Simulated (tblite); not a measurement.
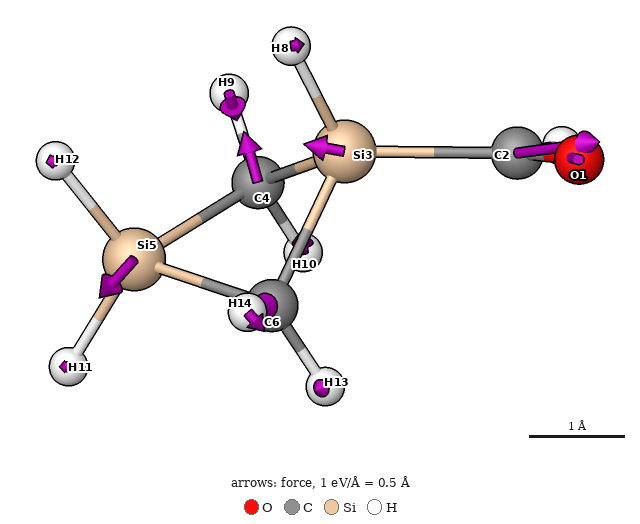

Starting geometry of C₃H₈OSi₂ with the computed forces as purple arrows. Style: ball-and-stick. Shown from a free direction.

Computed with GFN2-xTB geometry optimisation, gas phase in tblite. 

Is this structure relaxed? If not, where do the atoms go?

Answer. It isn't relaxed: the largest force vector, on a C atom, is 2.66 eV/Å. The final displacements have little in common with the starting forces (cosine between the two patterns 0.11). An H atom moves most after the best rigid fit: 1.49 Å. By element the largest moves are H 1.49 Å, O 1.00 Å, C 0.56 Å, Si 0.48 Å. Some distances before and after: C–Si 1.827 → 1.913 Å, C–Si 1.881 → 1.921 Å, C–O 1.232 → 1.205 Å, C–H 1.089 → 1.114 Å. Bond angles that change, for instance: H–C–H 116.9° → 106.4°, C–Si–H 109.6° → 118.9°, O–C–Si 117.0° → 124.9°. Among other motions, torsion angles change about C–Si by about 60°, C–Si by about 45°, C–Si by about 45°. The energy falls by 0.666 eV in 111 geometry steps.

The GFN2-xTB geometry optimisation behind this (14 atoms in its input) took 1.2 s on one thread of Arm Neoverse N1, with a peak memory of 0.18 GiB. The host was shared with other jobs, which can slow a run.
